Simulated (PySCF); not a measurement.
C3H11NO2Si2

```xyz
19

C     2.3602   -0.2016   -0.1557
C     1.9843   -0.2459   -1.4192
C     0.5905   -0.5495   -1.8866
O    -0.3272   -0.6979   -0.8483
Si   -1.2890    0.4381   -0.2146
N    -0.4550    1.9343   -0.0557
O    -1.8364   -0.2093    1.1643
Si   -1.7193   -0.8865    2.6240
H     1.6586   -0.3943    0.6386
H     3.3744    0.0169    0.1314
H     2.6846   -0.0680   -2.2244
H     0.6036   -1.4943   -2.4483
H     0.2685    0.2427   -2.5750
H    -2.4856    0.6733   -1.0091
H     0.5482    1.9438    0.0342
H    -0.8662    2.6822    0.4753
H    -2.8253   -1.8370    2.6987
H    -1.8563    0.2078    3.5892
H    -0.4222   -1.5456    2.7898
```

Geometry: GFN2-xTB.

Theory: PySCF, PBE0/pcSseg-1, SCF density, gas phase, non-relativistic.

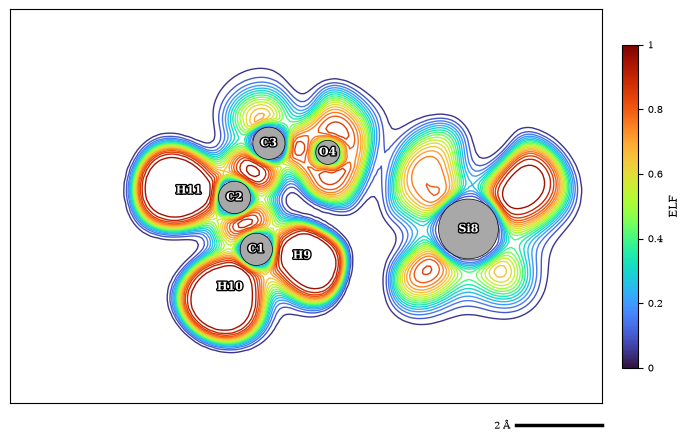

Figure 1. ELF on the plane of atoms C2, C3 and O4. Grey discs cover the atomic cores.

Question: What does the map show?

Answer: Atoms in the plane: C, O, Si and H.
C–C (1.32 Å): the ELF peaks at about 0.90 between the atoms (a multiple bond).
C–O (1.39 Å): the ELF peaks at about 0.90 between the atoms (a polar covalent bond).
C–C (1.50 Å): the ELF peaks at about 0.95 between the atoms, as expected for a shared electron pair.
C–H (1.08 Å): the ELF climbs to about 1 towards the hydrogen, as it does in any bond to H; a covalent bond by its length.
The ELF also peaks beside O4, away from the bonds: lone-pair regions.

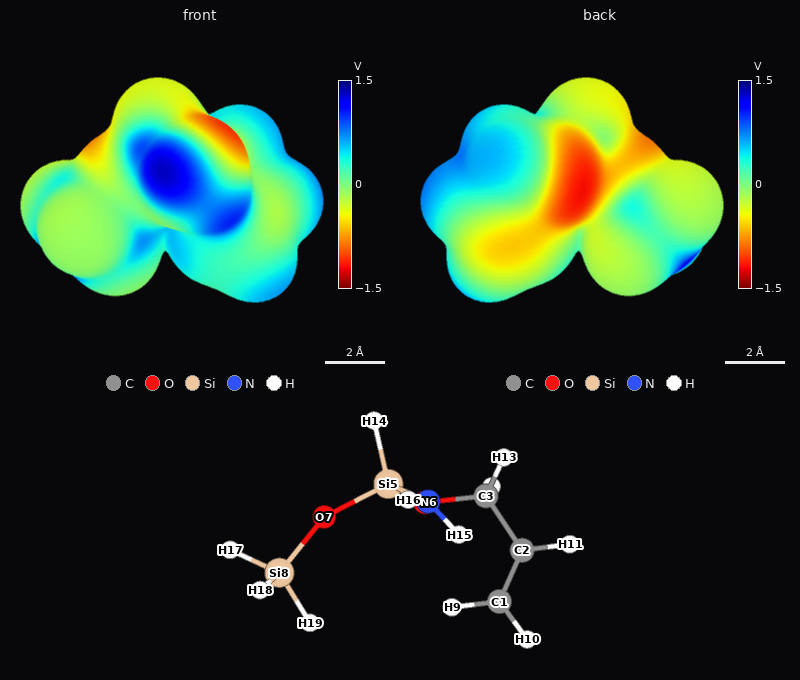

Figure 2. The molecular electrostatic potential painted on the density surface at 0.001 e/bohr³, seen from the front and from behind; red is negative and blue positive. The bare structure is drawn below in the same view.

Question: Where is the surface potential most negative and most positive?

Answer: The most negative region (about −1.2 V) lies over O4, the most positive (about +1.3 V) over H16. O4 is a likely acceptor of a hydrogen bond.

Question: How polar is the molecule by this calculation?

Answer: Its dipole moment is 1.91 D.

Time and hardware: the PBE0/pcSseg-1 NMR shielding run behind this (19 atoms in its input) took 83 s of wall time on one thread of Arm Neoverse N1, with a peak memory of 0.94 GiB. The host was shared with other jobs.
